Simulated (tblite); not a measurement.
**Saddle-point search of B₆H₁₀S**

B₆H₁₀S (nido-B6H10 (SH for H, site d on B)), computed with GFN2-xTB saddle search (eigenvector following) and harmonic vibrations, gas phase (tblite 0.8.0).

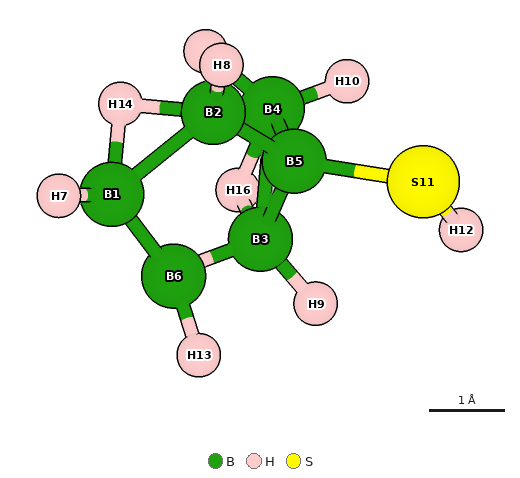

The structure as given in the input (ball-and-stick view, seen at a tilt; atoms are numbered from 1 in the order of the input).

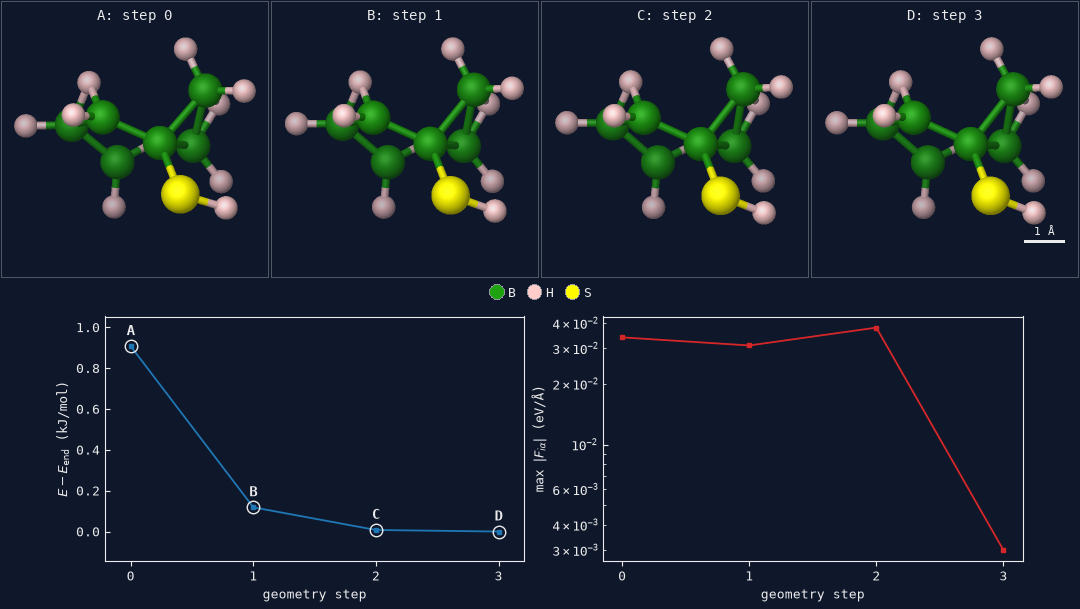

Frames of the saddle-point search (ball-and-stick view, seen at a tilt) above the curves, on which the letters mark them (steps are counted from 0).

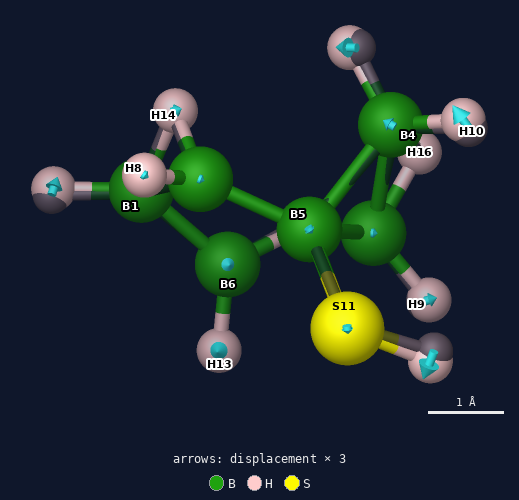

Start (faint) and end (solid) with the displacements as teal arrows, magnified 3 times (ball-and-stick view, seen at a tilt). The two geometries are laid on each other by the best rigid fit. H12 moves most after the best rigid fit: 0.15 Å. Largest moves by element: H 0.15 Å, B 0.06 Å, S 0.04 Å. Among the contacts that change: B4–H16 1.384 → 1.395 Å, B3–B5 1.763 → 1.752 Å, B3–B4 1.784 → 1.789 Å, B3–H16 1.275 → 1.270 Å. Among the angles that change: B2–B5–B4 107.7° → 104.3°, B4–B5–S11 120.9° → 123.8°, B2–B1–B6 91.4° → 89.0°. The energy falls by 0.91 kJ/mol in 3 geometry steps. Largest force component: 0.034 eV/Å at the start, 0.003 eV/Å at the end. (Atoms are counted from 1 in the order of the input.)

The input that produced these results follows, with the program's output.

### Input
```
{"job": {"xc": "GFN2-xTB", "basis": "xTB", "kind": "saddle"}, "charge": 0, "multiplicity": 1}
B     -1.680568    -1.232977    -0.526236
B     -1.167309    -0.548062     0.994930
B      0.926190     0.501652    -0.825615
B      0.236395     1.747623     0.248268
B      0.337178    -0.020212     0.752527
B     -0.208581    -1.128734    -1.113845
H     -2.514913    -2.056763    -0.527438
H     -1.705990    -1.011545     1.931218
H      2.060944     0.327933    -1.090640
H      0.992644     2.417371     0.854130
S      1.671298    -0.611120     1.906995
H      2.726093    -0.066166     1.301243
H      0.496917    -2.018295    -1.417179
H     -2.072843    -0.145266     0.096339
H     -0.861736     2.168539     0.188173
H      0.651138     1.722178    -1.071503
H      0.113142    -0.046154    -1.701367
```

The first line tells a small driver script what to run in tblite; the rest is the geometry in Å.

Launched with:
```bash
OMP_NUM_THREADS=1 python <driver script> task.json out
```

### What the program printed
```
step      E/eV     max force
  0    -425.74895   0.0426
  1    -425.75713   0.0380
  2    -425.75828   0.0470
  3    -425.75836   0.0037
lowest wavenumbers (cm-1): -210.5 140.6 153.5 203.3 229.3 272.1
```

### Trajectory as extended XYZ (Å, eV, eV/Å), 4 frames, from step=0 to step=3
```
17
Properties=species:S:1:pos:R:3:forces:R:3 step=0 energy=-425.74895
B    -1.6806   -1.2330   -0.5262    0.0340   0.0240  -0.0090
B    -1.1673   -0.5481    0.9949    0.0090   0.0030  -0.0030
B     0.9262    0.5017   -0.8256    0.0060   0.0010   0.0000
B     0.2364    1.7476    0.2483   -0.0120  -0.0030  -0.0010
B     0.3372   -0.0202    0.7525    0.0030  -0.0030  -0.0040
B    -0.2086   -1.1287   -1.1138   -0.0260   0.0110   0.0240
H    -2.5149   -2.0568   -0.5274   -0.0200   0.0040  -0.0070
H    -1.7060   -1.0115    1.9312    0.0060   0.0000   0.0030
H     2.0609    0.3279   -1.0906    0.0050   0.0090   0.0000
H     0.9926    2.4174    0.8541   -0.0240   0.0040   0.0040
S     1.6713   -0.6111    1.9070    0.0060  -0.0050  -0.0010
H     2.7261   -0.0662    1.3012    0.0090  -0.0240  -0.0100
H     0.4969   -2.0183   -1.4172    0.0100  -0.0110   0.0160
H    -2.0728   -0.1453    0.0963    0.0020   0.0090   0.0040
H    -0.8617    2.1685    0.1882   -0.0160  -0.0130  -0.0120
H     0.6511    1.7222   -1.0715   -0.0030   0.0000  -0.0010
H     0.1131   -0.0462   -1.7014    0.0080  -0.0030  -0.0030
17
Properties=species:S:1:pos:R:3:forces:R:3 step=1 energy=-425.75713
B    -1.6871   -1.2007   -0.5293    0.0040  -0.0020  -0.0020
B    -1.1478   -0.5431    0.9947    0.0010   0.0010  -0.0030
B     0.9424    0.5097   -0.8231    0.0030   0.0110   0.0030
B     0.1959    1.7369    0.2426   -0.0080   0.0150   0.0100
B     0.3593   -0.0264    0.7438    0.0030   0.0090   0.0010
B    -0.1977   -1.1218   -1.0790   -0.0100  -0.0160   0.0050
H    -2.5436   -2.0025   -0.5495    0.0070   0.0150  -0.0030
H    -1.6829   -1.0132    1.9298    0.0020   0.0010  -0.0010
H     2.0810    0.3551   -1.0851   -0.0030   0.0050   0.0010
H     0.9088    2.4346    0.8701   -0.0280  -0.0160  -0.0160
S     1.6923   -0.6257    1.8978    0.0310   0.0120  -0.0180
H     2.7605   -0.1420    1.2601   -0.0260  -0.0250   0.0120
H     0.4982   -2.0289   -1.3563   -0.0050   0.0060   0.0080
H    -2.0588   -0.1161    0.1107    0.0020  -0.0040   0.0000
H    -0.9139    2.1225    0.1425    0.0240  -0.0110  -0.0020
H     0.6484    1.7225   -1.0720   -0.0040   0.0000   0.0020
H     0.1449   -0.0607   -1.6980    0.0050  -0.0020   0.0030
17
Properties=species:S:1:pos:R:3:forces:R:3 step=2 energy=-425.75828
B    -1.6879   -1.1880   -0.5300    0.0050  -0.0050  -0.0030
B    -1.1395   -0.5376    0.9936    0.0010   0.0010  -0.0020
B     0.9494    0.5185   -0.8210    0.0000   0.0010   0.0010
B     0.1755    1.7335    0.2414    0.0000   0.0060   0.0050
B     0.3695   -0.0268    0.7399    0.0020   0.0050  -0.0010
B    -0.1917   -1.1237   -1.0631   -0.0040  -0.0020   0.0010
H    -2.5536   -1.9792   -0.5566    0.0050   0.0050  -0.0010
H    -1.6752   -1.0066    1.9286    0.0000   0.0000   0.0010
H     2.0904    0.3773   -1.0809   -0.0060   0.0020   0.0010
H     0.8696    2.4428    0.8752   -0.0100  -0.0090  -0.0080
S     1.7009   -0.6350    1.8921    0.0360   0.0170  -0.0200
H     2.7755   -0.1921    1.2346   -0.0380  -0.0180   0.0210
H     0.5019   -2.0369   -1.3256   -0.0060   0.0060   0.0000
H    -2.0514   -0.1034    0.1125    0.0000  -0.0040   0.0000
H    -0.9374    2.1039    0.1265    0.0140  -0.0030   0.0000
H     0.6396    1.7248   -1.0736    0.0000  -0.0020   0.0010
H     0.1645   -0.0714   -1.6936    0.0000  -0.0010   0.0040
17
Properties=species:S:1:pos:R:3:forces:R:3 step=3 energy=-425.75836
B    -1.6876   -1.1884   -0.5297    0.0000   0.0000   0.0000
B    -1.1393   -0.5374    0.9937    0.0000   0.0000   0.0000
B     0.9494    0.5187   -0.8211    0.0000   0.0000   0.0000
B     0.1760    1.7332    0.2413    0.0000   0.0000   0.0010
B     0.3695   -0.0262    0.7401    0.0000   0.0000   0.0000
B    -0.1922   -1.1233   -1.0637    0.0010   0.0010   0.0000
H    -2.5525   -1.9799   -0.5563    0.0000  -0.0010   0.0000
H    -1.6743   -1.0063    1.9293    0.0000   0.0000   0.0000
H     2.0901    0.3770   -1.0809    0.0000   0.0000   0.0000
H     0.8693    2.4422    0.8751   -0.0010   0.0000   0.0000
S     1.7008   -0.6351    1.8921   -0.0010   0.0030   0.0020
H     2.7733   -0.1920    1.2359    0.0000  -0.0020  -0.0010
H     0.5008   -2.0361   -1.3273    0.0000   0.0000  -0.0010
H    -2.0518   -0.1045    0.1129    0.0000   0.0000   0.0000
H    -0.9362    2.1041    0.1255    0.0010  -0.0010   0.0000
H     0.6405    1.7247   -1.0739    0.0000   0.0000   0.0000
H     0.1641   -0.0708   -1.6929    0.0000   0.0000   0.0000
```

### Key numbers

| quantity | value |
| --- | --- |
| outcome | converged |
| total energy | −425.7584 eV |
| point group | C1 |
| hardware | 1 CPU thread, shared host |
| wall time | 2.4 s |
| peak memory | 0.18 GiB |

Hardware: one thread of Arm Neoverse V1. The machine was shared with other jobs.
